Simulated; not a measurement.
## Molecular dynamics, with input and output: BNH2ClF (part 1 of 2)

BNH2ClF, computed with RKS PBE/def2-SVP.

It belongs to a series of runs on one base structure; here: dynamics from the start. Figures and captions count atoms from 1; the log counts them from 0 in places.

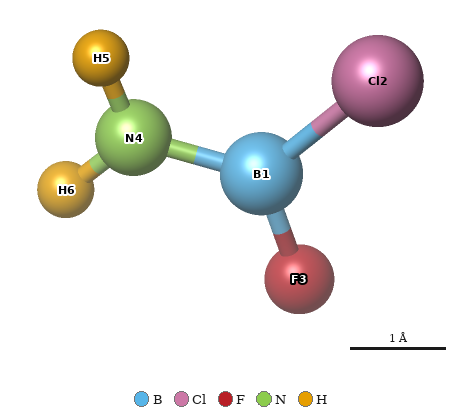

Figure 1. The starting structure (ball-and-stick view, seen at a tilt; atoms are numbered from 1 in the order of the input). Bond lengths as drawn: B–Cl 1.78 Å, B–F 1.34 Å, B–N 1.40 Å and H–N 1.02 Å.

### Summary

| quantity | value |
| --- | --- |
| outcome | finished |
| mean temperature over the second half | 737 K |
| trajectory | 166 steps, 83 fs |
| ensemble | nve |
| temperature in the input | 1500.0 K |
| time step | 0.5 fs |
| potential energy (last step) | −17423.9843 eV |
| mean-field energy (last step) | −17423.9843 eV |
| largest force (length of the vector) (last step) | 3.631 eV/Å |
| hardware | 1 thread of Arm Neoverse V2, 24 GiB of memory available, shared host |
| wall time | 3.4 min |
| peak memory | 0.12 GiB |

### Remarks

So short a trajectory is not equilibrated.

### Input file
```yaml
crystal:
  periodic: [false, false, false]
  atoms:
    - { symbol: B, position_ang: [-0.075035, 0.037856, -0.01251] }
    - { symbol: Cl, position_ang: [-0.005668, -0.433165, 1.70419] }
    - { symbol: F, position_ang: [1.057122, 0.434543, -0.61123] }
    - { symbol: "N", position_ang: [-1.280779, -0.003623, -0.723617] }
    - { symbol: H, position_ang: [-2.160744, -0.298609, -0.305332] }
    - { symbol: H, position_ang: [-1.336696, 0.262999, -1.7065] }
basis:
  gaussian: { orbitals: def2-SVP }
hamiltonian:
  xc: pbe
md:
  timestep: 0.5
  n_steps: 166
  ensemble: nve
  temperature: 1500.0
  initial_velocities: maxwell_boltzmann
  seed: 96110
```

Launched with:
```bash
dft run input.yaml --threads 1 --pin off --max-ram 2048MiB --backend cpu --events-out ev --progress --plain --runs-dir out
```

### Output
```
Engine: dft, aarch64-unknown-linux-gnu
Functional definition: PBE
  parameter kappa = 0.804
  parameter beta = 0.06672455060314922
  exchange = pbe_x(kappa = kappa, mu = beta*pi^2/3)
  correlation = pbe_c(beta = beta)
785 factors; their error is unknown
mean field evaluation 1: about -17417.2590 eV, gradient 6.1e1 eV
mean field evaluation 2: about -17397.4516 eV, gradient 1.0e2 eV
mean field evaluation 4: about -17424.2443 eV, gradient 8.1e0 eV
mean field evaluation 8: about -17424.3448 eV, gradient 1.9e-1 eV
mean field evaluation 16: about -17424.3048 eV, gradient 4.2e-5 eV
mean field -17424.30483495 eV, -640.3313920665 hartree, gradient 4.2e-5 eV, S^2 0.000000; 0 other end points of the search recorded, 0 dependent functions left out
the calculation of the forces begins
reference -17424.30486199 eV, -640.3313930601 hartree; 20, 20 occupied and 50, 50 virtual orbitals, 785 factors
md step     0: t =     0.00 fs  T =  1500.0 K  F+E_penalty+E_count = -17424.30483495 eV  E_kin = 0.775560 eV  conserved = -17423.52927496 eV  (26 SCF iters)
these checks for a lower state are left out or cut short: starts, cluster_reference, orbital_swaps, neighbouring_geometries, increment
785 factors; their error is unknown
mean field -17424.28187266 eV, -640.3305482176 hartree, gradient 1.8e-5 eV, S^2 0.000000; 0 other end points of the search recorded, 0 dependent functions left out
the calculation of the forces begins
reference -17424.28189996 eV, -640.3305492212 hartree; 20, 20 occupied and 50, 50 virtual orbitals, 785 factors
md step     1: t =     0.50 fs  T =  1457.3 K  F+E_penalty+E_count = -17424.28187266 eV  E_kin = 0.753481 eV  conserved = -17423.52839182 eV  (28 SCF iters)
[... from here on the SCF iterations and repeated set-up lines of each step are left out, up to the last step ...]
md step     2: t =     1.00 fs  T =  1347.0 K  F+E_penalty+E_count = -17424.22353870 eV  E_kin = 0.696478 eV  conserved = -17423.52706046 eV  (28 SCF iters)
md step     3: t =     1.50 fs  T =  1206.4 K  F+E_penalty+E_count = -17424.14963527 eV  E_kin = 0.623782 eV  conserved = -17423.52585372 eV  (28 SCF iters)
md step     4: t =     2.00 fs  T =  1071.4 K  F+E_penalty+E_count = -17424.07895670 eV  E_kin = 0.553956 eV  conserved = -17423.52500045 eV  (27 SCF iters)
md step     5: t =     2.50 fs  T =   968.4 K  F+E_penalty+E_count = -17424.02523061 eV  E_kin = 0.500694 eV  conserved = -17423.52453695 eV  (28 SCF iters)
md step     6: t =     3.00 fs  T =   912.3 K  F+E_penalty+E_count = -17423.99611453 eV  E_kin = 0.471670 eV  conserved = -17423.52444425 eV  (28 SCF iters)
md step     7: t =     3.50 fs  T =   906.2 K  F+E_penalty+E_count = -17423.99325179 eV  E_kin = 0.468537 eV  conserved = -17423.52471457 eV  (28 SCF iters)
md step     8: t =     4.00 fs  T =   941.9 K  F+E_penalty+E_count = -17424.01235096 eV  E_kin = 0.486991 eV  conserved = -17423.52535967 eV  (28 SCF iters)
md step     9: t =     4.50 fs  T =   999.5 K  F+E_penalty+E_count = -17424.04315027 eV  E_kin = 0.516781 eV  conserved = -17423.52636951 eV  (27 SCF iters)
md step    10: t =     5.00 fs  T =  1048.9 K  F+E_penalty+E_count = -17424.06991611 eV  E_kin = 0.542301 eV  conserved = -17423.52761479 eV  (28 SCF iters)
md step    11: t =     5.50 fs  T =  1054.5 K  F+E_penalty+E_count = -17424.07394039 eV  E_kin = 0.545231 eV  conserved = -17423.52870932 eV  (27 SCF iters)
md step    12: t =     6.00 fs  T =   988.2 K  F+E_penalty+E_count = -17424.03992063 eV  E_kin = 0.510965 eV  conserved = -17423.52895605 eV  (27 SCF iters)
md step    13: t =     6.50 fs  T =   848.6 K  F+E_penalty+E_count = -17423.96644613 eV  E_kin = 0.438757 eV  conserved = -17423.52768893 eV  (28 SCF iters)
md step    14: t =     7.00 fs  T =   676.3 K  F+E_penalty+E_count = -17423.87485422 eV  E_kin = 0.349692 eV  conserved = -17423.52516175 eV  (28 SCF iters)
md step    15: t =     7.50 fs  T =   543.1 K  F+E_penalty+E_count = -17423.80387273 eV  E_kin = 0.280791 eV  conserved = -17423.52308144 eV  (28 SCF iters)
md step    16: t =     8.00 fs  T =   504.9 K  F+E_penalty+E_count = -17423.78432621 eV  E_kin = 0.261076 eV  conserved = -17423.52325004 eV  (28 SCF iters)
md step    17: t =     8.50 fs  T =   557.8 K  F+E_penalty+E_count = -17423.81383824 eV  E_kin = 0.288417 eV  conserved = -17423.52542169 eV  (28 SCF iters)
md step    18: t =     9.00 fs  T =   642.9 K  F+E_penalty+E_count = -17423.86008342 eV  E_kin = 0.332425 eV  conserved = -17423.52765800 eV  (26 SCF iters)
md step    19: t =     9.50 fs  T =   695.3 K  F+E_penalty+E_count = -17423.88806715 eV  E_kin = 0.359501 eV  conserved = -17423.52856612 eV  (27 SCF iters)
md step    20: t =    10.00 fs  T =   683.1 K  F+E_penalty+E_count = -17423.88133217 eV  E_kin = 0.353172 eV  conserved = -17423.52815984 eV  (28 SCF iters)
md step    21: t =    10.50 fs  T =   611.9 K  F+E_penalty+E_count = -17423.84348164 eV  E_kin = 0.316364 eV  conserved = -17423.52711761 eV  (28 SCF iters)
md step    22: t =    11.00 fs  T =   508.5 K  F+E_penalty+E_count = -17423.78893420 eV  E_kin = 0.262910 eV  conserved = -17423.52602378 eV  (28 SCF iters)
md step    23: t =    11.50 fs  T =   403.9 K  F+E_penalty+E_count = -17423.73399280 eV  E_kin = 0.208829 eV  conserved = -17423.52516386 eV  (28 SCF iters)
md step    24: t =    12.00 fs  T =   323.7 K  F+E_penalty+E_count = -17423.69199546 eV  E_kin = 0.167379 eV  conserved = -17423.52461696 eV  (30 SCF iters)
md step    25: t =    12.50 fs  T =   284.8 K  F+E_penalty+E_count = -17423.67163657 eV  E_kin = 0.147254 eV  conserved = -17423.52438252 eV  (30 SCF iters)
md step    26: t =    13.00 fs  T =   294.4 K  F+E_penalty+E_count = -17423.67668407 eV  E_kin = 0.152228 eV  conserved = -17423.52445577 eV  (30 SCF iters)
md step    27: t =    13.50 fs  T =   350.2 K  F+E_penalty+E_count = -17423.70593823 eV  E_kin = 0.181085 eV  conserved = -17423.52485300 eV  (28 SCF iters)
md step    28: t =    14.00 fs  T =   439.9 K  F+E_penalty+E_count = -17423.75302613 eV  E_kin = 0.227429 eV  conserved = -17423.52559734 eV  (29 SCF iters)
md step    29: t =    14.50 fs  T =   540.8 K  F+E_penalty+E_count = -17423.80625732 eV  E_kin = 0.279595 eV  conserved = -17423.52666262 eV  (29 SCF iters)
md step    30: t =    15.00 fs  T =   621.9 K  F+E_penalty+E_count = -17423.84942302 eV  E_kin = 0.321558 eV  conserved = -17423.52786505 eV  (28 SCF iters)
md step    31: t =    15.50 fs  T =   650.6 K  F+E_penalty+E_count = -17423.86511953 eV  E_kin = 0.336378 eV  conserved = -17423.52874161 eV  (27 SCF iters)
md step    32: t =    16.00 fs  T =   606.5 K  F+E_penalty+E_count = -17423.84214428 eV  E_kin = 0.313561 eV  conserved = -17423.52858330 eV  (27 SCF iters)
md step    33: t =    16.50 fs  T =   500.7 K  F+E_penalty+E_count = -17423.78581492 eV  E_kin = 0.258885 eV  conserved = -17423.52692996 eV  (27 SCF iters)
md step    34: t =    17.00 fs  T =   384.8 K  F+E_penalty+E_count = -17423.72342417 eV  E_kin = 0.198972 eV  conserved = -17423.52445223 eV  (28 SCF iters)
md step    35: t =    17.50 fs  T =   328.6 K  F+E_penalty+E_count = -17423.69291610 eV  E_kin = 0.169907 eV  conserved = -17423.52300889 eV  (28 SCF iters)
md step    36: t =    18.00 fs  T =   371.2 K  F+E_penalty+E_count = -17423.71581391 eV  E_kin = 0.191948 eV  conserved = -17423.52386625 eV  (27 SCF iters)
md step    37: t =    18.50 fs  T =   490.0 K  F+E_penalty+E_count = -17423.77948155 eV  E_kin = 0.253343 eV  conserved = -17423.52613864 eV  (26 SCF iters)
md step    38: t =    19.00 fs  T =   621.7 K  F+E_penalty+E_count = -17423.84938168 eV  E_kin = 0.321442 eV  conserved = -17423.52793943 eV  (27 SCF iters)
md step    39: t =    19.50 fs  T =   711.5 K  F+E_penalty+E_count = -17423.89623081 eV  E_kin = 0.367869 eV  conserved = -17423.52836141 eV  (27 SCF iters)
md step    40: t =    20.00 fs  T =   740.6 K  F+E_penalty+E_count = -17423.91065714 eV  E_kin = 0.382934 eV  conserved = -17423.52772271 eV  (27 SCF iters)
md step    41: t =    20.50 fs  T =   722.1 K  F+E_penalty+E_count = -17423.90004650 eV  E_kin = 0.373338 eV  conserved = -17423.52670879 eV  (27 SCF iters)
md step    42: t =    21.00 fs  T =   682.8 K  F+E_penalty+E_count = -17423.87879544 eV  E_kin = 0.353010 eV  conserved = -17423.52578528 eV  (27 SCF iters)
md step    43: t =    21.50 fs  T =   649.5 K  F+E_penalty+E_count = -17423.86094556 eV  E_kin = 0.335818 eV  conserved = -17423.52512721 eV  (27 SCF iters)
md step    44: t =    22.00 fs  T =   642.5 K  F+E_penalty+E_count = -17423.85696886 eV  E_kin = 0.332216 eV  conserved = -17423.52475300 eV  (27 SCF iters)
md step    45: t =    22.50 fs  T =   673.8 K  F+E_penalty+E_count = -17423.87302913 eV  E_kin = 0.348376 eV  conserved = -17423.52465288 eV  (28 SCF iters)
md step    46: t =    23.00 fs  T =   746.6 K  F+E_penalty+E_count = -17423.91088986 eV  E_kin = 0.386045 eV  conserved = -17423.52484448 eV  (27 SCF iters)
md step    47: t =    23.50 fs  T =   855.3 K  F+E_penalty+E_count = -17423.96758578 eV  E_kin = 0.442215 eV  conserved = -17423.52537072 eV  (27 SCF iters)
md step    48: t =    24.00 fs  T =   983.7 K  F+E_penalty+E_count = -17424.03486828 eV  E_kin = 0.508616 eV  conserved = -17423.52625243 eV  (27 SCF iters)
md step    49: t =    24.50 fs  T =  1105.9 K  F+E_penalty+E_count = -17424.09916649 eV  E_kin = 0.571774 eV  conserved = -17423.52739202 eV  (27 SCF iters)
md step    50: t =    25.00 fs  T =  1189.6 K  F+E_penalty+E_count = -17424.14349949 eV  E_kin = 0.615051 eV  conserved = -17423.52844898 eV  (27 SCF iters)
md step    51: t =    25.50 fs  T =  1207.3 K  F+E_penalty+E_count = -17424.15303706 eV  E_kin = 0.624235 eV  conserved = -17423.52880239 eV  (27 SCF iters)
md step    52: t =    26.00 fs  T =  1153.7 K  F+E_penalty+E_count = -17424.12435896 eV  E_kin = 0.596490 eV  conserved = -17423.52786877 eV  (28 SCF iters)
md step    53: t =    26.50 fs  T =  1058.5 K  F+E_penalty+E_count = -17424.07317918 eV  E_kin = 0.547308 eV  conserved = -17423.52587158 eV  (28 SCF iters)
md step    54: t =    27.00 fs  T =   977.8 K  F+E_penalty+E_count = -17424.02978275 eV  E_kin = 0.505541 eV  conserved = -17423.52424159 eV  (28 SCF iters)
md step    55: t =    27.50 fs  T =   954.8 K  F+E_penalty+E_count = -17424.01807674 eV  E_kin = 0.493658 eV  conserved = -17423.52441890 eV  (28 SCF iters)
md step    56: t =    28.00 fs  T =   985.4 K  F+E_penalty+E_count = -17424.03560214 eV  E_kin = 0.509484 eV  conserved = -17423.52611796 eV  (28 SCF iters)
md step    57: t =    28.50 fs  T =  1024.5 K  F+E_penalty+E_count = -17424.05742763 eV  E_kin = 0.529698 eV  conserved = -17423.52772959 eV  (26 SCF iters)
md step    58: t =    29.00 fs  T =  1026.0 K  F+E_penalty+E_count = -17424.05868822 eV  E_kin = 0.530497 eV  conserved = -17423.52819138 eV  (27 SCF iters)
md step    59: t =    29.50 fs  T =   973.0 K  F+E_penalty+E_count = -17424.03068144 eV  E_kin = 0.503055 eV  conserved = -17423.52762607 eV  (28 SCF iters)
md step    60: t =    30.00 fs  T =   877.6 K  F+E_penalty+E_count = -17423.98039793 eV  E_kin = 0.453750 eV  conserved = -17423.52664779 eV  (28 SCF iters)
md step    61: t =    30.50 fs  T =   766.5 K  F+E_penalty+E_count = -17423.92204063 eV  E_kin = 0.396326 eV  conserved = -17423.52571454 eV  (28 SCF iters)
md step    62: t =    31.00 fs  T =   667.2 K  F+E_penalty+E_count = -17423.86996035 eV  E_kin = 0.344954 eV  conserved = -17423.52500674 eV  (28 SCF iters)
md step    63: t =    31.50 fs  T =   601.3 K  F+E_penalty+E_count = -17423.83543971 eV  E_kin = 0.310880 eV  conserved = -17423.52455930 eV  (28 SCF iters)
md step    64: t =    32.00 fs  T =   582.9 K  F+E_penalty+E_count = -17423.82576341 eV  E_kin = 0.301379 eV  conserved = -17423.52438473 eV  (27 SCF iters)
md step    65: t =    32.50 fs  T =   617.5 K  F+E_penalty+E_count = -17423.84380621 eV  E_kin = 0.319286 eV  conserved = -17423.52451998 eV  (28 SCF iters)
md step    66: t =    33.00 fs  T =   700.9 K  F+E_penalty+E_count = -17423.88739909 eV  E_kin = 0.362380 eV  conserved = -17423.52501869 eV  (28 SCF iters)
md step    67: t =    33.50 fs  T =   817.5 K  F+E_penalty+E_count = -17423.94859315 eV  E_kin = 0.422689 eV  conserved = -17423.52590459 eV  (28 SCF iters)
md step    68: t =    34.00 fs  T =   940.9 K  F+E_penalty+E_count = -17424.01354431 eV  E_kin = 0.486458 eV  conserved = -17423.52708621 eV  (28 SCF iters)
md step    69: t =    34.50 fs  T =  1036.8 K  F+E_penalty+E_count = -17424.06432208 eV  E_kin = 0.536083 eV  conserved = -17423.52823873 eV  (27 SCF iters)
md step    70: t =    35.00 fs  T =  1074.4 K  F+E_penalty+E_count = -17424.08427472 eV  E_kin = 0.555524 eV  conserved = -17423.52875027 eV  (28 SCF iters)
md step    71: t =    35.50 fs  T =  1043.0 K  F+E_penalty+E_count = -17424.06728157 eV  E_kin = 0.539295 eV  conserved = -17423.52798668 eV  (28 SCF iters)
md step    72: t =    36.00 fs  T =   967.7 K  F+E_penalty+E_count = -17424.02638383 eV  E_kin = 0.500353 eV  conserved = -17423.52603084 eV  (28 SCF iters)
md step    73: t =    36.50 fs  T =   903.2 K  F+E_penalty+E_count = -17423.99122493 eV  E_kin = 0.467003 eV  conserved = -17423.52422202 eV  (28 SCF iters)
md step    74: t =    37.00 fs  T =   897.3 K  F+E_penalty+E_count = -17423.98812185 eV  E_kin = 0.463952 eV  conserved = -17423.52417007 eV  (28 SCF iters)
md step    75: t =    37.50 fs  T =   950.9 K  F+E_penalty+E_count = -17424.01751625 eV  E_kin = 0.491637 eV  conserved = -17423.52587909 eV  (28 SCF iters)
md step    76: t =    38.00 fs  T =  1017.6 K  F+E_penalty+E_count = -17424.05389638 eV  E_kin = 0.526135 eV  conserved = -17423.52776142 eV  (27 SCF iters)
md step    77: t =    38.50 fs  T =  1043.5 K  F+E_penalty+E_count = -17424.06803491 eV  E_kin = 0.539518 eV  conserved = -17423.52851672 eV  (28 SCF iters)
md step    78: t =    39.00 fs  T =  1002.5 K  F+E_penalty+E_count = -17424.04643669 eV  E_kin = 0.518354 eV  conserved = -17423.52808319 eV  (28 SCF iters)
md step    79: t =    39.50 fs  T =   902.4 K  F+E_penalty+E_count = -17423.99366108 eV  E_kin = 0.466589 eV  conserved = -17423.52707237 eV  (28 SCF iters)
md step    80: t =    40.00 fs  T =   769.8 K  F+E_penalty+E_count = -17423.92405223 eV  E_kin = 0.398019 eV  conserved = -17423.52603353 eV  (28 SCF iters)
md step    81: t =    40.50 fs  T =   634.7 K  F+E_penalty+E_count = -17423.85339367 eV  E_kin = 0.328171 eV  conserved = -17423.52522247 eV  (27 SCF iters)
md step    82: t =    41.00 fs  T =   521.9 K  F+E_penalty+E_count = -17423.79452203 eV  E_kin = 0.269826 eV  conserved = -17423.52469562 eV  (28 SCF iters)
md step    83: t =    41.50 fs  T =   447.8 K  F+E_penalty+E_count = -17423.75599379 eV  E_kin = 0.231546 eV  conserved = -17423.52444760 eV  (28 SCF iters)
md step    84: t =    42.00 fs  T =   420.5 K  F+E_penalty+E_count = -17423.74188745 eV  E_kin = 0.217401 eV  conserved = -17423.52448596 eV  (28 SCF iters)
md step    85: t =    42.50 fs  T =   438.6 K  F+E_penalty+E_count = -17423.75160404 eV  E_kin = 0.226763 eV  conserved = -17423.52484100 eV  (28 SCF iters)
md step    86: t =    43.00 fs  T =   491.2 K  F+E_penalty+E_count = -17423.77947838 eV  E_kin = 0.253945 eV  conserved = -17423.52553317 eV  (30 SCF iters)
md step    87: t =    43.50 fs  T =   557.4 K  F+E_penalty+E_count = -17423.81470726 eV  E_kin = 0.288206 eV  conserved = -17423.52650089 eV  (28 SCF iters)
md step    88: t =    44.00 fs  T =   609.6 K  F+E_penalty+E_count = -17423.84267779 eV  E_kin = 0.315177 eV  conserved = -17423.52750094 eV  (27 SCF iters)
md step    89: t =    44.50 fs  T =   620.9 K  F+E_penalty+E_count = -17423.84909825 eV  E_kin = 0.321050 eV  conserved = -17423.52804786 eV  (27 SCF iters)
md step    90: t =    45.00 fs  T =   580.0 K  F+E_penalty+E_count = -17423.82747412 eV  E_kin = 0.299891 eV  conserved = -17423.52758303 eV  (27 SCF iters)
md step    91: t =    45.50 fs  T =   504.5 K  F+E_penalty+E_count = -17423.78690003 eV  E_kin = 0.260868 eV  conserved = -17423.52603242 eV  (27 SCF iters)
md step    92: t =    46.00 fs  T =   440.3 K  F+E_penalty+E_count = -17423.75199246 eV  E_kin = 0.227652 eV  conserved = -17423.52434037 eV  (28 SCF iters)
md step    93: t =    46.50 fs  T =   434.1 K  F+E_penalty+E_count = -17423.74835360 eV  E_kin = 0.224428 eV  conserved = -17423.52392534 eV  (28 SCF iters)
md step    94: t =    47.00 fs  T =   497.4 K  F+E_penalty+E_count = -17423.78230483 eV  E_kin = 0.257169 eV  conserved = -17423.52513619 eV  (27 SCF iters)
md step    95: t =    47.50 fs  T =   597.9 K  F+E_penalty+E_count = -17423.83595556 eV  E_kin = 0.309121 eV  conserved = -17423.52683488 eV  (27 SCF iters)
md step    96: t =    48.00 fs  T =   687.2 K  F+E_penalty+E_count = -17423.88311585 eV  E_kin = 0.355332 eV  conserved = -17423.52778410 eV  (26 SCF iters)
md step    97: t =    48.50 fs  T =   734.6 K  F+E_penalty+E_count = -17423.90752820 eV  E_kin = 0.379797 eV  conserved = -17423.52773089 eV  (27 SCF iters)
md step    98: t =    49.00 fs  T =   736.2 K  F+E_penalty+E_count = -17423.90778980 eV  E_kin = 0.380669 eV  conserved = -17423.52712129 eV  (27 SCF iters)
md step    99: t =    49.50 fs  T =   706.5 K  F+E_penalty+E_count = -17423.89169250 eV  E_kin = 0.365278 eV  conserved = -17423.52641428 eV  (27 SCF iters)
md step   100: t =    50.00 fs  T =   664.6 K  F+E_penalty+E_count = -17423.86945792 eV  E_kin = 0.343646 eV  conserved = -17423.52581241 eV  (28 SCF iters)
md step   101: t =    50.50 fs  T =   628.5 K  F+E_penalty+E_count = -17423.85029398 eV  E_kin = 0.324944 eV  conserved = -17423.52535001 eV  (28 SCF iters)
md step   102: t =    51.00 fs  T =   612.0 K  F+E_penalty+E_count = -17423.84146447 eV  E_kin = 0.316428 eV  conserved = -17423.52503695 eV  (28 SCF iters)
md step   103: t =    51.50 fs  T =   624.7 K  F+E_penalty+E_count = -17423.84789121 eV  E_kin = 0.322969 eV  conserved = -17423.52492174 eV  (29 SCF iters)
md step   104: t =    52.00 fs  T =   669.6 K  F+E_penalty+E_count = -17423.87131699 eV  E_kin = 0.346234 eV  conserved = -17423.52508344 eV  (28 SCF iters)
md step   105: t =    52.50 fs  T =   741.8 K  F+E_penalty+E_count = -17423.90912749 eV  E_kin = 0.383541 eV  conserved = -17423.52558691 eV  (28 SCF iters)
md step   106: t =    53.00 fs  T =   826.1 K  F+E_penalty+E_count = -17423.95352676 eV  E_kin = 0.427115 eV  conserved = -17423.52641212 eV  (28 SCF iters)
md step   107: t =    53.50 fs  T =   899.0 K  F+E_penalty+E_count = -17423.99216673 eV  E_kin = 0.464810 eV  conserved = -17423.52735660 eV  (27 SCF iters)
md step   108: t =    54.00 fs  T =   935.5 K  F+E_penalty+E_count = -17424.01163112 eV  E_kin = 0.483669 eV  conserved = -17423.52796188 eV  (27 SCF iters)
md step   109: t =    54.50 fs  T =   922.4 K  F+E_penalty+E_count = -17424.00453817 eV  E_kin = 0.476895 eV  conserved = -17423.52764267 eV  (27 SCF iters)
md step   110: t =    55.00 fs  T =   873.4 K  F+E_penalty+E_count = -17423.97778073 eV  E_kin = 0.451561 eV  conserved = -17423.52621941 eV  (27 SCF iters)
md step   111: t =    55.50 fs  T =   830.5 K  F+E_penalty+E_count = -17423.95395840 eV  E_kin = 0.429419 eV  conserved = -17423.52453937 eV  (27 SCF iters)
md step   112: t =    56.00 fs  T =   839.5 K  F+E_penalty+E_count = -17423.95812217 eV  E_kin = 0.434038 eV  conserved = -17423.52408445 eV  (27 SCF iters)
md step   113: t =    56.50 fs  T =   911.6 K  F+E_penalty+E_count = -17423.99667648 eV  E_kin = 0.471316 eV  conserved = -17423.52536026 eV  (28 SCF iters)
md step   114: t =    57.00 fs  T =  1012.2 K  F+E_penalty+E_count = -17424.05053755 eV  E_kin = 0.523327 eV  conserved = -17423.52721043 eV  (28 SCF iters)
md step   115: t =    57.50 fs  T =  1089.3 K  F+E_penalty+E_count = -17424.09139973 eV  E_kin = 0.563187 eV  conserved = -17423.52821322 eV  (26 SCF iters)
md step   116: t =    58.00 fs  T =  1110.9 K  F+E_penalty+E_count = -17424.10242459 eV  E_kin = 0.574389 eV  conserved = -17423.52803582 eV  (28 SCF iters)
md step   117: t =    58.50 fs  T =  1077.3 K  F+E_penalty+E_count = -17424.08424734 eV  E_kin = 0.557016 eV  conserved = -17423.52723168 eV  (27 SCF iters)
md step   118: t =    59.00 fs  T =  1008.5 K  F+E_penalty+E_count = -17424.04782581 eV  E_kin = 0.521423 eV  conserved = -17423.52640231 eV  (28 SCF iters)
```
